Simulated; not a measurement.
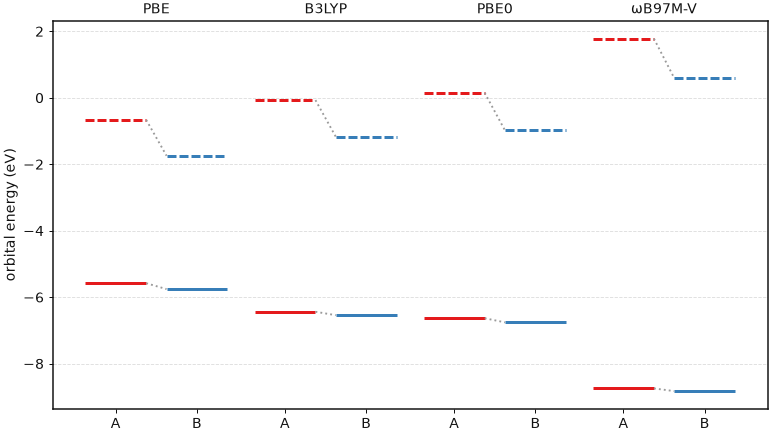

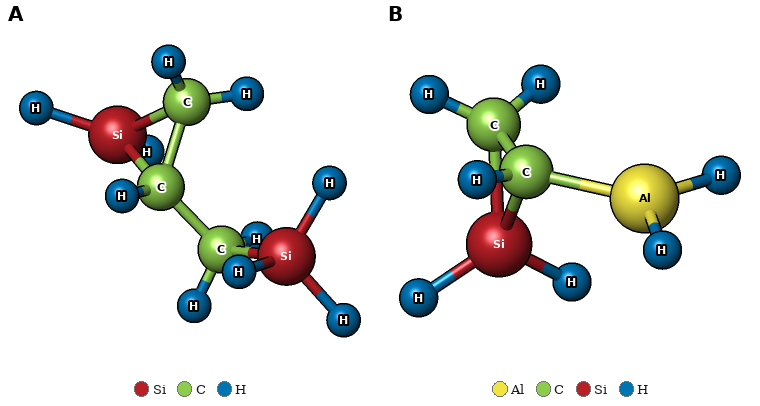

One change: A, C₃H₁₀Si₂ (SMILES [SiH3]C[C@H]1C[SiH2]1), becomes B, C₂H₇AlSi (SMILES [AlH2][C@H]1C[SiH2]1). CH₅Si (bound through C) on C is replaced by AlH₂. HOMO (solid) and LUMO (dashed) computed in def2-TZVPP at PBE0-D4/def2-TZVP geometries, both minima by their frequencies, gas phase. Empty levels above zero depend strongly on the basis.

> What does the change do to HOMO and LUMO?

PBE: the HOMO falls by 0.18 eV, the LUMO falls by 1.08 eV, and the separation goes from 4.91 to 4.01 eV. B3LYP: the HOMO falls by 0.10 eV, the LUMO falls by 1.10 eV, and the separation goes from 6.37 to 5.37 eV. PBE0: the HOMO falls by 0.12 eV, the LUMO falls by 1.13 eV, and the separation goes from 6.78 to 5.77 eV. ωB97M-V: the HOMO falls by 0.08 eV, the LUMO falls by 1.19 eV, and the separation goes from 10.53 to 9.42 eV.

> Do the functionals agree on the effect?

They agree on the direction for both levels; the HOMO shift lies between −0.18 and −0.08 eV and the LUMO shift between −1.19 and −1.08 eV, while the separations themselves differ by up to 5.6 eV between functionals.

Caveats: one conformer of each flexible molecule.
